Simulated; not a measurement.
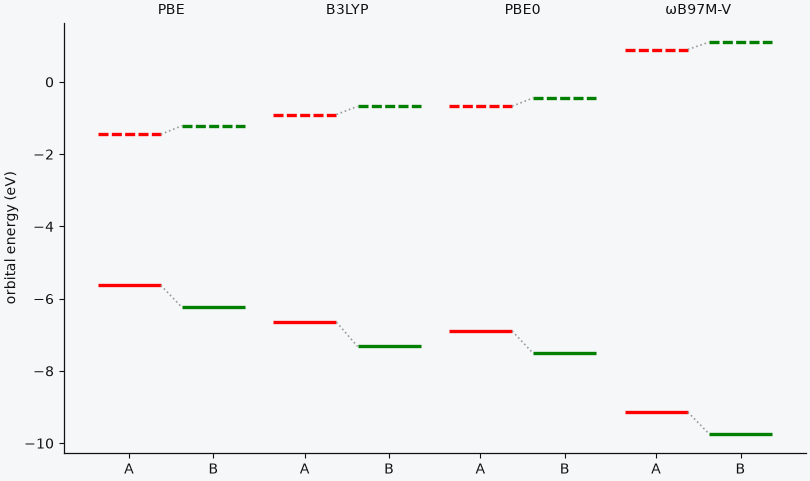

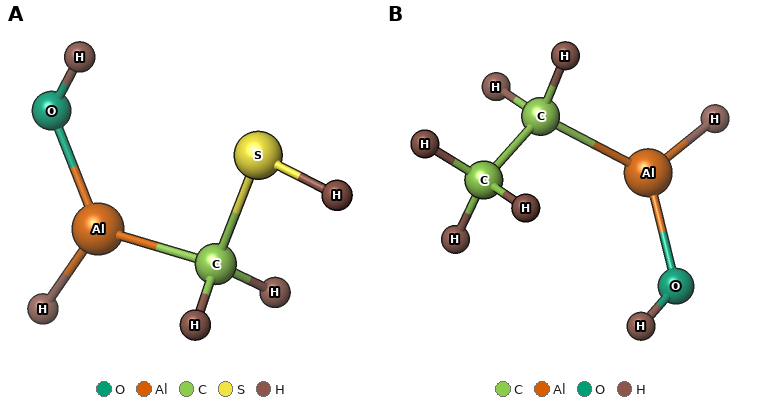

One change: A, CH₅AlOS (SMILES [OH][AlH][CH2]S), becomes B, C₂H₇AlO (SMILES C[CH2][AlH][OH]). SH on C is replaced by CH₃. HOMO (solid) and LUMO (dashed) computed in def2-TZVPP at PBE0-D4/def2-TZVP geometries, both minima by their frequencies, gas phase. Empty levels above zero depend strongly on the basis.

### What does the change do to HOMO and LUMO?

PBE: the HOMO falls by 0.61 eV, the LUMO rises by 0.23 eV, and the separation goes from 4.18 to 5.02 eV. B3LYP: the HOMO falls by 0.67 eV, the LUMO rises by 0.23 eV, and the separation goes from 5.75 to 6.65 eV. PBE0: the HOMO falls by 0.62 eV, the LUMO rises by 0.23 eV, and the separation goes from 6.22 to 7.07 eV. ωB97M-V: the HOMO falls by 0.60 eV, the LUMO rises by 0.20 eV, and the separation goes from 10.04 to 10.84 eV.

### Do the functionals agree on the effect?

They agree on the direction for both levels; the HOMO shift lies between −0.67 and −0.60 eV and the LUMO shift between 0.20 and 0.23 eV, while the separations themselves differ by up to 5.9 eV between functionals.

Caveats: one conformer of each flexible molecule.
